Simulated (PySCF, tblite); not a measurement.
# C4H8O2: protonation, NMR shifts, electronic excitations

Wanted: protonation, NMR shifts, electronic excitations for C4H8O2 (`CCC(=O)OC`).

Computed with tblite 0.8.0 and PySCF 2.14.0 and routines of our own; the level stands in each step. Atoms count from 0.

## Step 1: The system as given

14 atoms, charge 0, multiplicity 1; geometry from: start built from the parent or by distance geometry.

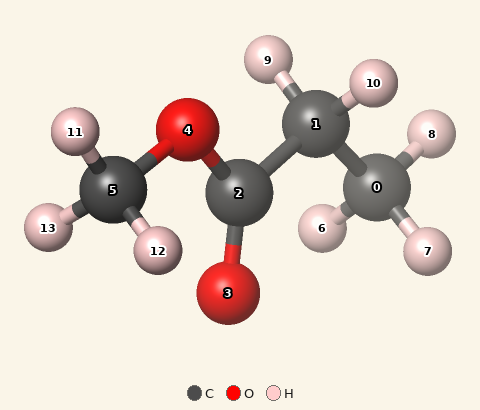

The starting geometry (carbon dark grey, oxygen red, hydrogen pink).

## Step 2: Relaxing the molecule with GFN2-xTB

Job settings and geometry (Å):

```
{"job": {"kind": "relax", "xc": "GFN2-xTB", "basis": "xTB"}, "charge": 0, "multiplicity": 1}
C     -2.215700     0.201600    -0.596800
C     -1.079900    -0.521200     0.025900
C      0.267500     0.150000    -0.206800
O      0.399600     1.200600    -0.874100
O      1.249100    -0.552300     0.398900
C      2.539200     0.016800     0.194800
H     -2.105200     0.279500    -1.688300
H     -2.301800     1.236800    -0.196500
H     -3.163600    -0.319700    -0.388500
H     -1.025600    -1.548200    -0.351600
H     -1.232600    -0.587200     1.124600
H      3.265900    -0.626000     0.717800
H      2.585900     1.022100     0.659800
H      2.815900     0.046300    -0.868500
```

Started as:

```bash
$ OMP_NUM_THREADS=1 python redox_run.py task.json out
```

The driver reads the jobs from task.json and runs them one after another.

The program printed:

```text
step      E/eV     max force
  0    -565.34031    3.731
  1    -565.45178    3.877
  2    -565.52497    0.695
  3    -565.53376    0.249
  4    -565.53826    0.164
  5    -565.54093    0.170
  6    -565.54399    0.126
  7    -565.54490    0.067
  8    -565.54524    0.042
  9    -565.54542    0.037
 10    -565.54558    0.036
 11    -565.54571    0.031
 12    -565.54580    0.026
 13    -565.54587    0.032
 14    -565.54594    0.031
 15    -565.54599    0.023
 16    -565.54603    0.016
 17    -565.54606    0.010
```

Step by step:

| step | energy from step 0 (eV) | largest force (eV/Å) |
| --- | --- | --- |
| 0 | 0.0000 | 3.7310 |
| 1 | -0.1115 | 3.8766 |
| 2 | -0.1847 | 0.6946 |
| 3 | -0.1934 | 0.2492 |
| 4 | -0.1979 | 0.1639 |
| 5 | -0.2006 | 0.1700 |
| 6 | -0.2037 | 0.1261 |
| 7 | -0.2046 | 0.0675 |
| 8 | -0.2049 | 0.0417 |
| 9 | -0.2051 | 0.0371 |
| 10 | -0.2053 | 0.0361 |
| 11 | -0.2054 | 0.0308 |
| 12 | -0.2055 | 0.0256 |
| 13 | -0.2056 | 0.0321 |
| 14 | -0.2056 | 0.0308 |
| 15 | -0.2057 | 0.0233 |
| 16 | -0.2057 | 0.0161 |
| 17 | -0.2057 | 0.0100 |

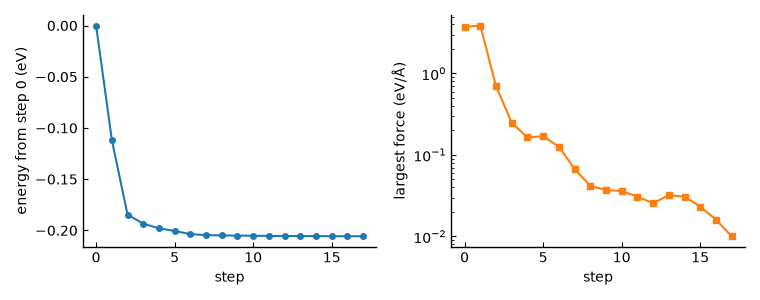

Energy and force, step by step.

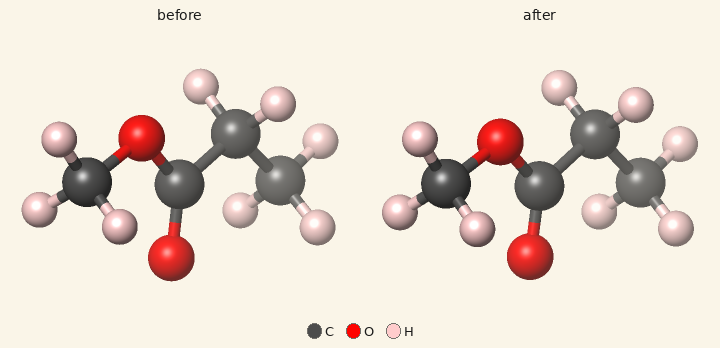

Before and after, at one scale.

Close pairs (by a distance rule), those that changed most:

| bond | before (Å) | after (Å) | change (Å) |
| --- | --- | --- | --- |
| C2–O3 | 1.252 | 1.201 | -0.051 |
| C0–C1 | 1.483 | 1.522 | +0.039 |
| C0–H7 | 1.113 | 1.087 | -0.026 |
| C1–H10 | 1.111 | 1.092 | -0.019 |
| C5–H12 | 1.109 | 1.092 | -0.017 |
| C5–H11 | 1.102 | 1.087 | -0.015 |
| C0–H8 | 1.102 | 1.087 | -0.015 |
| C0–H6 | 1.100 | 1.087 | -0.013 |

The next job starts from the end point, and lists it.

## Step 3: Infrared spectrum with GFN2-xTB

Job settings and geometry (Å):

```
{"job": {"kind": "ir", "xc": "GFN2-xTB", "basis": "xTB"}, "charge": 0, "multiplicity": 1}
C     -2.237081     0.214682    -0.600640
C     -1.076681    -0.530847     0.043238
C      0.246217     0.153652    -0.214556
O      0.409991     1.161231    -0.847168
O      1.248203    -0.523745     0.368685
C      2.550811     0.020038     0.203772
H     -2.092007     0.279351    -1.675818
H     -2.298585     1.226227    -0.208064
H     -3.174016    -0.299007    -0.401050
H     -1.004105    -1.550002    -0.342403
H     -1.208043    -0.602670     1.125029
H      3.228448    -0.648623     0.728317
H      2.597524     1.025470     0.627565
H      2.807970     0.073298    -0.856218
```

The program printed:

```text
mode    cm-1     km/mol
  1      16.4      0.06
  2      66.7      0.13
  3     150.8      3.12
  4     188.5      2.09
  5     201.2      5.40
  6     297.4     16.77
  7     432.0      0.10
  8     566.8     11.17
  9     645.7      3.29
 10     815.3     35.25
 11     876.0     26.16
 12    1007.8     14.18
 13    1046.9      4.86
 14    1061.6      5.33
 15    1111.6      6.13
 16    1124.7      1.48
 17    1143.6    241.77
 18    1160.0    118.39
 19    1217.7      0.92
 20    1317.4     43.87
 21    1387.5      7.55
 22    1410.6      5.29
 23    1443.2      8.45
 24    1443.2     10.39
 25    1464.9      4.36
 26    1486.8      3.56
 27    1497.6      4.81
 28    1786.2    411.55
 29    2970.3     10.94
 30    2974.3     18.98
 31    2985.1      8.73
 32    2986.8     21.98
 33    3042.9     12.66
 34    3043.8     30.46
 35    3050.2     25.48
 36    3055.7     17.57
ZPE 301.919  H(298)-E 324.681  G(298)-E 218.483 kJ/mol  S 356.19 J/(mol K)
```

Which atoms move in the most intense modes:

```
cm⁻¹  km/mol                                atoms
 815    35.2  H10 19 %, H9 19 %, C2 16 %, H7 15 %
 876    26.2   O3 21 %, O4 21 %, C1 13 %, H8 12 %
1144   241.8  C2 36 %, O4 23 %, C5 14 %, H11 12 %
1160   118.4  O4 27 %, H11 20 %, C2 14 %, C5 11 %
1317    43.9           C1 36 %, H10 23 %, H9 23 %
1786   411.6                     C2 63 %, O3 35 %
3044    30.5                              H8 90 %
3050    25.5                     H6 49 %, H7 42 %
```

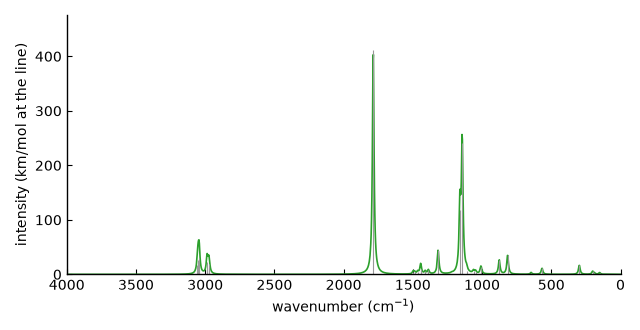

The infrared spectrum from these modes, unscaled. Lines are broadened to a width of 14 cm⁻¹ (Lorentzian).

## Step 4: Geometry optimisation at PBE0-D3(BJ)/def2-SVP

The job, as its differences from that of step 3:

```diff
@@ -1,2 +1,2 @@
-{"job": {"kind": "ir", "xc": "GFN2-xTB", "basis": "xTB"}, "charge": 0, "multiplicity": 1}
+{"job": {"xc": "PBE0", "basis": "def2-SVP", "d3": "d3bj", "grid": 1, "kind": "geom"}, "charge": 0, "multiplicity": 1}
 C     -2.237081     0.214682    -0.600640
```

The program printed:

```text
step   0  E = -307.13415753  max force = 0.013423
step   1  E = -307.13495793  max force = 0.002361
step   2  E = -307.13471097  max force = 0.004905
step   3  E = -307.13499187  max force = 0.002308
step   4  E = -307.13494092  max force = 0.001234
step   5  E = -307.13504076  max force = 0.000256
step   6  E = -307.13504269  max force = 0.000102
optimisation converged
```

Run time: 36 s. Hardware: 1 thread of Arm Neoverse V1, shared host; peak memory 0.51 GiB.

Along the way: (the energy doesn't fall at every step)

```
step  energy from step 0 (eV)  largest force component (eV/Å)
   0                   0.0000                          0.6902
   1                  -0.0218                          0.1214
   2                  -0.0151                          0.2522
   3                  -0.0227                          0.1187
   4                  -0.0213                          0.0635
   5                  -0.0240                          0.0132
   6                  -0.0241                          0.0052
```

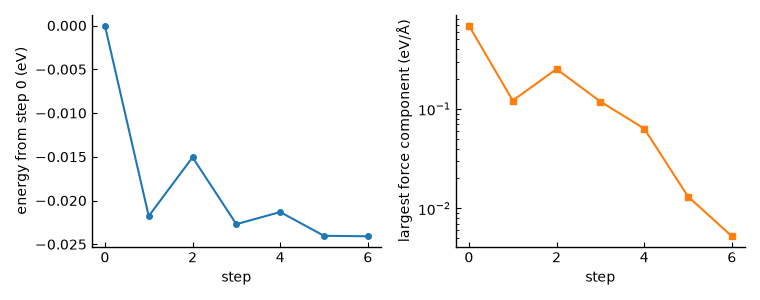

Energy and largest force along the relaxation.

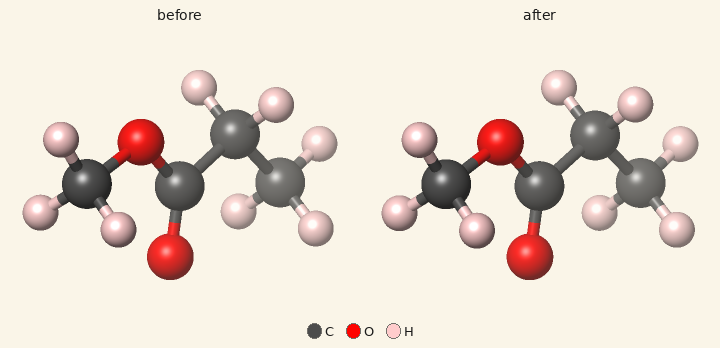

Before and after, at one scale.

Distances of close pairs at the start and the end, largest changes first:

```
  bond  before (Å)  after (Å)  change (Å)
 C0–H7       1.087      1.099      +0.013
 C0–H6       1.087      1.099      +0.013
 C0–H8       1.087      1.099      +0.012
 C1–H9       1.092      1.103      +0.011
C1–H10       1.092      1.103      +0.011
C5–H11       1.087      1.096      +0.009
C5–H13       1.092      1.100      +0.008
C5–H12       1.092      1.100      +0.008
```

The final coordinates are the input of the step that follows.

```csv
at the end point,value
point group (found at 0.08 Å tolerance),Cs
"rotational constants (GHz, main isotopes)","9.628, 2.162, 1.826"
dipole moment (D),1.67
```

## Step 5: Harmonic vibrations (C₄H₈O₂): PBE0-D3(BJ)/def2-SVP

Job settings and geometry (Å):

```
{"job": {"xc": "PBE0", "basis": "def2-SVP", "d3": "d3bj", "grid": 2, "kind": "hessian"}, "charge": 0, "multiplicity": 1}
C     -2.239355     0.221185    -0.588342
C     -1.077759    -0.518798     0.042802
C      0.249475     0.147397    -0.207400
O      0.418799     1.157343    -0.838571
O      1.250939    -0.531184     0.368506
C      2.546174     0.010920     0.187479
H     -2.112002     0.299442    -1.677519
H     -2.312904     1.246233    -0.197686
H     -3.188613    -0.295364    -0.386618
H     -0.998431    -1.554479    -0.328090
H     -1.194495    -0.615877     1.135160
H      3.238345    -0.659942     0.709687
H      2.610977     1.025595     0.607952
H      2.804026     0.066023    -0.880822
```

The program printed:

```text
coarse grid: 11480 points
cycle   1  E = -306.9339047947  dE =  7.355e-01  |g| = 8.569e-01  |ddm| = 3.714e+00
cycle   2  E = -306.6251078366  dE =  3.088e-01  |g| = 1.534e+00  |ddm| = 2.309e+00
cycle   3  E = -307.0667427437  dE = -4.416e-01  |g| = 2.500e-01  |ddm| = 1.676e+00
cycle   4  E = -307.0784684726  dE = -1.173e-02  |g| = 7.321e-02  |ddm| = 2.659e-01
cycle   5  E = -307.0793531335  dE = -8.847e-04  |g| = 1.986e-02  |ddm| = 5.923e-02
cycle   6  E = -307.0794433049  dE = -9.017e-05  |g| = 4.397e-03  |ddm| = 2.026e-02
cycle   7  E = -307.0794476068  dE = -4.302e-06  |g| = 9.439e-04  |ddm| = 4.439e-03
final grid: 110224 points
cycle   8  E = -307.1350361031  dE = -1.466e-05  |g| = 1.204e-02  |ddm| = 2.715e-02
cycle   9  E = -307.1350011441  dE =  3.496e-05  |g| = 1.815e-02  |ddm| = 2.547e-02
cycle  10  E = -307.1350649148  dE = -6.377e-05  |g| = 2.154e-03  |ddm| = 1.607e-02
cycle  11  E = -307.1350658139  dE = -8.990e-07  |g| = 3.576e-04  |ddm| = 1.856e-03
cycle  12  E = -307.1350658373  dE = -2.340e-08  |g| = 1.066e-04  |ddm| = 3.708e-04
cycle  13  E = -307.1350658396  dE = -2.343e-09  |g| = 1.605e-05  |ddm| = 1.094e-04
cycle  14  E = -307.1350658397  dE = -5.582e-11  |g| = 3.912e-06  |ddm| = 2.079e-05
converged SCF energy = -307.1350658397

mode    cm-1
  1      39.1
  2     120.5
  3     156.3
  4     207.8
  5     224.1
  6     333.3
  7     455.9
  8     580.0
  9     675.5
 10     814.7
 11     889.4
 12    1016.2
 13    1061.9
 14    1095.5
 15    1131.4
 16    1176.2
 17    1203.3
 18    1263.0
 19    1263.7
 20    1387.4
 21    1411.6
 22    1432.5
 23    1456.8
 24    1463.0
 25    1463.1
 26    1473.1
 27    1482.9
 28    1883.0
 29    3065.2
 30    3072.2
 31    3074.1
 32    3118.9
 33    3159.8
 34    3170.4
 35    3171.8
 36    3201.6
ZPE 312.197  H(298)-E 334.046  G(298)-E 230.520 kJ/mol  S 347.23 J/(mol K)
```

Run time: 4.5 min. Hardware: 1 thread of Arm Neoverse V1, shared host; peak memory 1.8 GiB.

Zero-point energy 312.20 kJ/mol (xTB gave 301.92).

## Step 6: Single point (C4H8O2): wB97X-D3(BJ)/def2-TZVP

Geometry: PBE0-D3(BJ)/def2-SVP.

The job, as its differences from that of step 5:

```diff
@@ -1,2 +1,2 @@
-{"job": {"xc": "PBE0", "basis": "def2-SVP", "d3": "d3bj", "grid": 2, "kind": "hessian"}, "charge": 0, "multiplicity": 1}
+{"job": {"kind": "sp", "xc": "wB97X", "basis": "def2-TZVP", "d3": "d3bj", "grid": 2}, "charge": 0, "multiplicity": 1}
 C     -2.239355     0.221185    -0.588342
```

The program printed:

```text
coarse grid: 11480 points
cycle   1  E = -307.7804244419  dE =  9.845e-01  |g| = 9.173e-01  |ddm| = 2.621e+00
cycle   2  E = -307.7130385550  dE =  6.739e-02  |g| = 1.178e+00  |ddm| = 1.216e+00
cycle   3  E = -307.9399840669  dE = -2.269e-01  |g| = 1.139e-01  |ddm| = 7.010e-01
cycle   4  E = -307.9417037158  dE = -1.720e-03  |g| = 6.359e-02  |ddm| = 8.850e-02
cycle   5  E = -307.9423916268  dE = -6.879e-04  |g| = 9.411e-03  |ddm| = 4.463e-02
cycle   6  E = -307.9424162599  dE = -2.463e-05  |g| = 3.449e-03  |ddm| = 1.175e-02
cycle   7  E = -307.9424202534  dE = -3.993e-06  |g| = 9.916e-04  |ddm| = 5.139e-03
final grid: 110224 points
cycle   8  E = -307.9353585161  dE = -5.263e-05  |g| = 6.474e-03  |ddm| = 3.577e-02
cycle   9  E = -307.9353582846  dE =  2.315e-07  |g| = 6.707e-03  |ddm| = 6.935e-03
cycle  10  E = -307.9353653328  dE = -7.048e-06  |g| = 4.696e-04  |ddm| = 3.228e-03
cycle  11  E = -307.9353653651  dE = -3.234e-08  |g| = 2.910e-04  |ddm| = 5.119e-04
cycle  12  E = -307.9353653803  dE = -1.521e-08  |g| = 8.206e-05  |ddm| = 2.234e-04
cycle  13  E = -307.9353653816  dE = -1.289e-09  |g| = 2.380e-05  |ddm| = 6.785e-05
converged SCF energy = -307.9353653816
```

Run time: 12 s. Hardware: 1 thread of Arm Neoverse V1, shared host; peak memory 1 GiB.

## Step 7: Optimising the geometry with GFN2-xTB

This step treats C₄H₉O₂+, `CCC(=[OH+])OC`.

Job settings and geometry (Å):

```
{"job": {"kind": "relax", "xc": "GFN2-xTB", "basis": "xTB"}, "charge": 1, "multiplicity": 1}
C     -2.223100     0.215100    -0.593600
C     -1.088500    -0.510100     0.019800
C      0.266900     0.139800    -0.204200
O      0.416300     1.172000    -0.859200
O      1.247700    -0.535000     0.379800
C      2.535200     0.009200     0.178700
H     -2.111600     0.305300    -1.688500
H     -2.301500     1.255200    -0.192700
H     -3.179600    -0.302200    -0.387800
H     -1.007800    -1.557200    -0.322800
H     -1.201400    -0.619800     1.128300
H      3.229900    -0.666700     0.709600
H      2.599800     1.027900     0.624600
H      2.811400     0.064100    -0.889700
H      0.624200     1.985600    -1.364000
```

The program printed:

```text
step      E/eV     max force
  0    -566.21072    3.246
  1    -566.35629    2.946
  2    -566.42136    0.820
  3    -566.45097    1.080
  4    -566.59075    2.641
  5    -566.57526    4.764
  6    -566.77117    2.433
  7    -566.87024    1.754
  8    -566.98210    2.205
  9    -567.04398    0.733
 10    -567.06288    0.583
 11    -567.12151    0.757
 12    -567.13390    0.447
 13    -567.15185    0.256
 14    -567.16048    0.247
 15    -567.16833    0.205
 16    -567.17252    0.193
 17    -567.17759    0.191
 18    -567.18256    0.221
 19    -567.18687    0.193
 20    -567.19041    0.174
 21    -567.19404    0.174
 22    -567.19751    0.198
 23    -567.19964    0.124
 24    -567.20039    0.051
 25    -567.20064    0.033
 26    -567.20079    0.046
 27    -567.20089    0.033
 28    -567.20095    0.019
 29    -567.20100    0.023
 30    -567.20105    0.025
 31    -567.20110    0.019
 32    -567.20115    0.017
 33    -567.20120    0.019
 34    -567.20126    0.028
 35    -567.20133    0.027
 36    -567.20140    0.023
 37    -567.20145    0.019
 38    -567.20149    0.016
 39    -567.20152    0.016
 40    -567.20155    0.016
 41    -567.20158    0.014
 42    -567.20160    0.010
 43    -567.20161    0.009
```

Step by step: (not every step is listed) (the energy doesn't fall at every step)

```
step  energy from step 0 (eV)  largest force (eV/Å)
   0                   0.0000                3.2464
   1                  -0.1456                2.9464
   2                  -0.2106                0.8199
   3                  -0.2402                1.0803
   4                  -0.3800                2.6413
   5                  -0.3645                4.7636
   6                  -0.5604                2.4334
   7                  -0.6595                1.7540
   8                  -0.7714                2.2051
  11                  -0.9108                0.7570
  14                  -0.9498                0.2472
  17                  -0.9669                0.1911
  20                  -0.9797                0.1740
  23                  -0.9889                0.1240
  26                  -0.9901                0.0458
  29                  -0.9903                0.0226
  32                  -0.9904                0.0167
  35                  -0.9906                0.0275
  38                  -0.9908                0.0160
  39                  -0.9908                0.0162
  40                  -0.9908                0.0158
  41                  -0.9909                0.0143
  42                  -0.9909                0.0102
  43                  -0.9909                0.0088
```

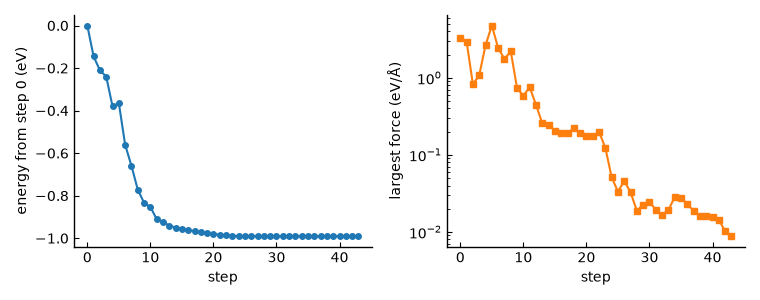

Energy and force, step by step.

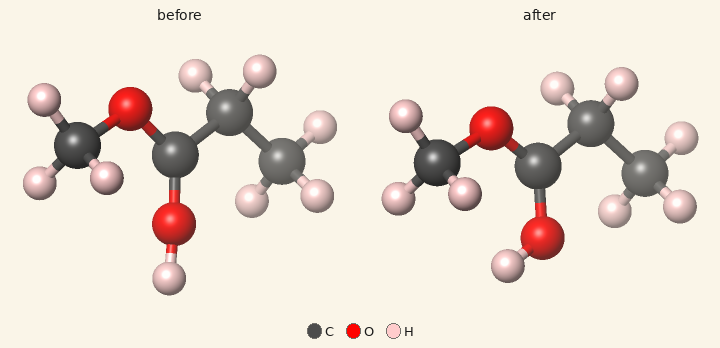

Before and after, at one scale.

Close pairs (by a distance rule), those that changed most:

```csv
bond,before (Å),after (Å),change (Å)
C2–O4,1.326,1.275,-0.051
C2–O3,1.232,1.279,+0.047
C0–C1,1.480,1.523,+0.044
C1–C2,1.520,1.481,-0.039
C0–H7,1.117,1.086,-0.032
O4–C5,1.412,1.438,+0.026
C1–H10,1.120,1.096,-0.024
C0–H8,1.107,1.085,-0.021
```

The end geometry stands in the next job.

## Step 8: Harmonic vibrations with GFN2-xTB

Job settings and geometry (Å):

```
{"job": {"kind": "ir", "xc": "GFN2-xTB", "basis": "xTB"}, "charge": 1, "multiplicity": 1}
C     -2.281341     0.221725    -0.598348
C     -1.107047    -0.516381     0.031715
C      0.204206     0.128757    -0.208423
O      0.226654     1.201906    -0.903299
O      1.234910    -0.428597     0.294499
C      2.563669     0.096548     0.134491
H     -2.171930     0.284120    -1.676915
H     -2.369388     1.228913    -0.202228
H     -3.200378    -0.312149    -0.379045
H     -1.048254    -1.544995    -0.342005
H     -1.241791    -0.612447     1.115059
H      3.211453    -0.598113     0.666723
H      2.652802     1.086385     0.588111
H      2.853923     0.118539    -0.918387
H      1.090511     1.628891    -1.063742
```

The program printed:

```text
mode    cm-1     km/mol
  1      33.9      2.72
  2     141.2      0.08
  3     170.4      4.61
  4     196.1      1.72
  5     225.3      1.11
  6     295.6      2.36
  7     435.0      0.68
  8     519.4     41.21
  9     590.6     26.45
 10     655.6    182.22
 11     776.9     50.04
 12     858.1     44.56
 13     958.7      5.73
 14    1033.0      2.18
 15    1048.8      0.70
 16    1077.3    141.98
 17    1085.5      0.19
 18    1107.7     13.58
 19    1132.7     25.91
 20    1172.5      0.01
 21    1263.7     11.52
 22    1333.2    226.85
 23    1373.3     37.89
 24    1398.2     61.69
 25    1415.3     18.40
 26    1419.4     27.94
 27    1441.2     34.56
 28    1473.7     31.86
 29    1475.3     17.23
 30    1509.6    528.92
 31    2926.3      9.00
 32    2955.2     15.44
 33    2983.2      0.12
 34    2989.7      0.17
 35    3046.8     15.15
 36    3071.5      4.46
 37    3073.2      3.36
 38    3082.5      0.48
 39    3316.9    119.01
ZPE 329.349  H(298)-E 352.084  G(298)-E 247.181 kJ/mol  S 351.84 J/(mol K)
```

Which atoms move in the most intense modes:

```
cm⁻¹  km/mol                                atoms
 656   182.2           H14 63 %, O3 14 %, C2 13 %
 777    50.0  C2 19 %, H9 19 %, H10 19 %, C1 14 %
 858    44.6  O3 19 %, C1 19 %, O4 14 %, H14 11 %
1077   142.0                    H14 40 %, O3 15 %
1333   226.8  C2 26 %, H10 23 %, H9 23 %, C1 13 %
1398    61.7           C2 28 %, H10 20 %, H9 20 %
1510   528.9            C2 64 %, O4 14 %, O3 13 %
3317   119.0                             H14 94 %
```

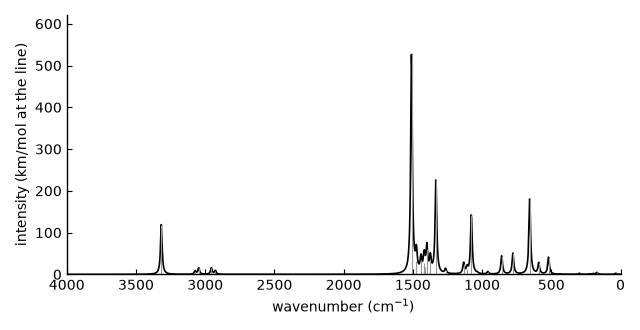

The infrared spectrum from these modes, unscaled. Lines are broadened to a width of 14 cm⁻¹ (Lorentzian).

(Continued in part 2 of 3.)
